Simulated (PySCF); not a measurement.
# C$_{6}$H$_{12}$O$_{2}$Si: what the fields show

```xyz
21

C     2.3067    0.9633    0.7113
C     1.5923   -0.2844    0.2218
C     0.4954   -0.7546    1.2070
Si   -0.8783   -0.3996   -0.0781
C    -2.0154   -1.7953   -0.6747
C    -1.9609    1.1366    0.3366
O    -3.1610    1.1983    0.2455
O    -1.2297    2.1724    0.7643
C     0.7326   -0.0091   -1.0353
H     1.5800    1.7499    0.9013
H     3.0166    1.3167   -0.0344
H     2.8508    0.7598    1.6317
H     2.3251   -1.0731    0.0383
H     0.6032   -1.8004    1.4838
H     0.4846   -0.1734    2.1255
H    -2.4879   -1.5322   -1.6164
H    -2.8076   -1.9763    0.0450
H    -1.4708   -2.7231   -0.8186
H    -1.7975    2.9339    0.9768
H     0.8598    1.0014   -1.4152
H     0.9532   -0.6938   -1.8508
```

Geometry: GFN2-xTB.

The calculation used PySCF 2.14.0, PBE0/pcSseg-1, SCF density, gas phase, non-relativistic.

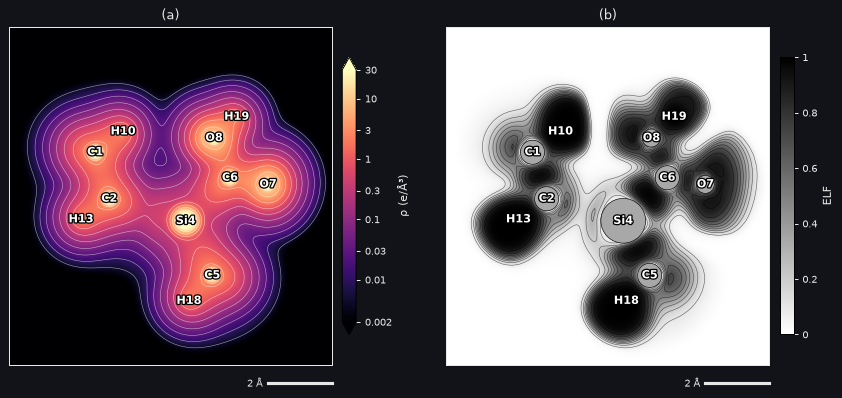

Figure 1. (a) total electron density; (b) electron localisation function on the plane of atoms C2, C1 and H10. Grey discs cover the atomic cores in the ELF map.

Question: Interpret the plot.

Answer:
- The section cuts through C, Si, O and H sites.
- C–O (1.21 Å): the density is about 3.3 e/Å³ at the midpoint; the ELF peaks at about 0.85 between the atoms: a multiple bond.
- C–C (1.52 Å): the density is about 1.7 e/Å³ at the midpoint; the ELF peaks at about 0.95 between the atoms: a shared electron pair.
- C–Si (1.90 Å): ρ is about 0.92 e/Å³ halfway; the ELF peaks at about 0.95 between the atoms; a covalent bond.
- O–H (0.97 Å): ρ at the midpoint is about 3.7 e/Å³; the ELF climbs to about 1 towards the hydrogen, as it does in any bond to H; a covalent bond by its length.
- C–O (1.34 Å): ρ at the midpoint is about 2.5 e/Å³; the ELF peaks at about 0.90 between the atoms; a polar covalent bond.
- The ELF also peaks beside O7, away from the bonds: lone-pair regions.

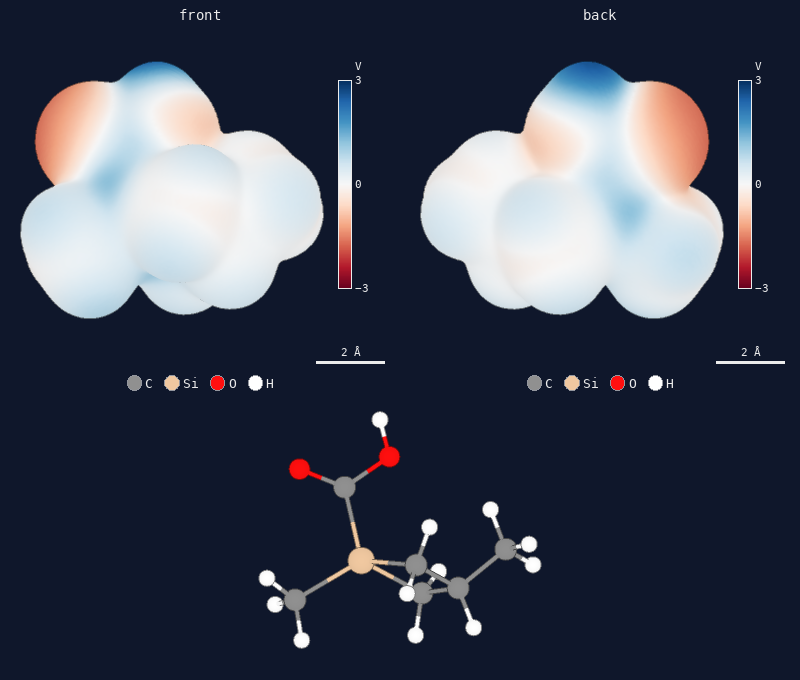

Figure 2. The molecular electrostatic potential painted on the density surface at 0.002 e/bohr³, seen from the front and from behind; red is negative and blue positive. The bare structure is drawn below in the same view.

Question: Which sites attract a positive test charge, and which a negative one?

Answer: A positive charge is drawn to the negative regions and a negative charge to the positive ones. The most negative region (about −1.6 V) lies over O7, the most positive (about +2.4 V) over H19. O7 is a likely acceptor of a hydrogen bond.

Question: How polar is the molecule by this calculation?

Answer: Its dipole moment is 1.40 D.

Time and hardware: the PBE0/pcSseg-1 NMR shielding run behind this (21 atoms in its input) took 54 s of wall time on one thread of Arm Neoverse V1, with a peak memory of 0.99 GiB. The host was shared, so the time is rough.
